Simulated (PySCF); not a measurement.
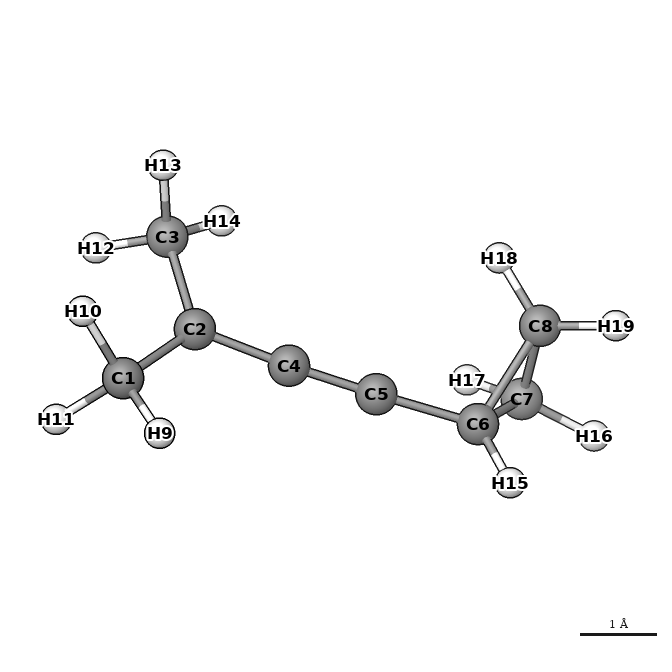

Atoms carry their numbers in the input. Charge +1, singlet. Geometry: a frame of a GFN2-xTB molecular-dynamics simulation, not a minimum.

Give these bond angles: C1–C2–C3, C2–C3–H12, C2–C3–H14, C2–C4–C5, C3–C2–C4, C4–C5–C6, C5–C6–C7, C5–C6–C8, C5–C6–H15, C6–C7–C8, C6–C8–C7, C7–C8–H18.

```csv
angle,degrees
C1–C2–C3,121.2
C2–C3–H12,106.7
C2–C3–H14,111.1
C2–C4–C5,176.0
C3–C2–C4,118.6
C4–C5–C6,177.9
C5–C6–C7,113.2
C5–C6–C8,106.8
C5–C6–H15,123.1
C6–C7–C8,63.3
C6–C8–C7,61.3
C7–C8–H18,114.2
```

Run time: the PBE0/pcSseg-1 NMR shielding run behind this (19 atoms in its input) took 73 s of wall time on one thread (processor not recorded).
